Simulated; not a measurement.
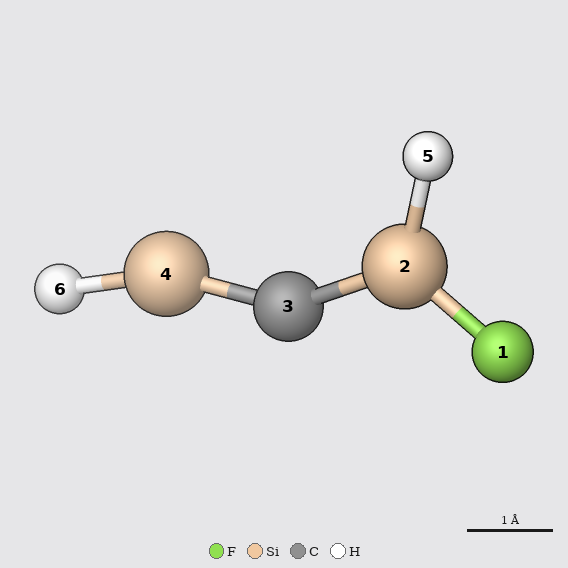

Orthographic view with a scale bar. Charge +1, singlet. The computed structure is the end point of a PBE0-D4/def2-TZVP optimisation. No frequency run is at hand to confirm it as a minimum.

Write Cartesian coordinates in Å in the frame of the picture: x to the right, y up, z towards the viewer, origin at the mean of the atomic positions.

```xyz
6
CH2FSi2
F    2.29  -0.92   0.89
Si   1.14   0.09   0.64
C   -0.23  -0.38  -0.27
Si  -1.67   0.00  -0.90
H    1.41   1.39   1.27
H   -2.93  -0.18  -1.64
```

Run time: a run of the PBE0-D4/def2-TZVP calculation behind this (6 atoms in its input) needed 30 s of wall time on 2 threads of Intel Xeon Platinum 8259CL. The host was shared with other jobs. The program was a development build.
